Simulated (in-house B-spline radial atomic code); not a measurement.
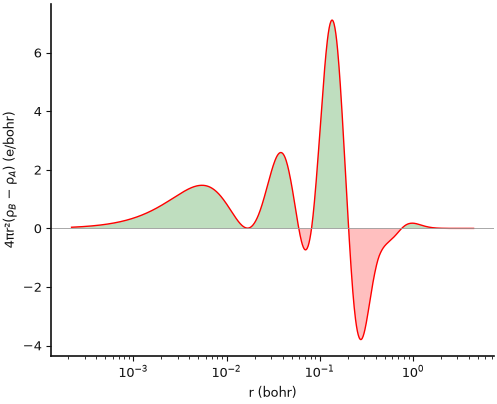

The uranium ion U¹³⁺ was computed in two configurations: [Ne] 3s1 3p6 3d10 4s2 4p6 4d10 4f14 5s2 5p6 5d10 6s2; [Xe] 4f13 5d10 6s2 (4f5/2: 6, 4f7/2: 7). All numbers are computed, not measured: Dirac-Hartree-Fock, average of configuration, Fermi nucleus, basis-set limit (an in-house B-spline radial code).

The plot shows the radial density of run B less that of run A; on the logarithmic r axis, areas aren't charges.

Assign A and B and describe the change of the density.

A is [Ne] 3s1 3p6 3d10 4s2 4p6 4d10 4f14 5s2 5p6 5d10 6s2; B is [Xe] 4f13 5d10 6s2 (4f5/2: 6, 4f7/2: 7). B holds 0.69 electrons more than A where the difference is positive (most at r = 0.14 bohr) and 0.69 electrons fewer where it is negative (most at r = 0.28 bohr), with no net change. The energy of B less that of A is −5202 eV.

Run times: two timed runs behind this took 1 s of wall time each, on one thread (processor not recorded).
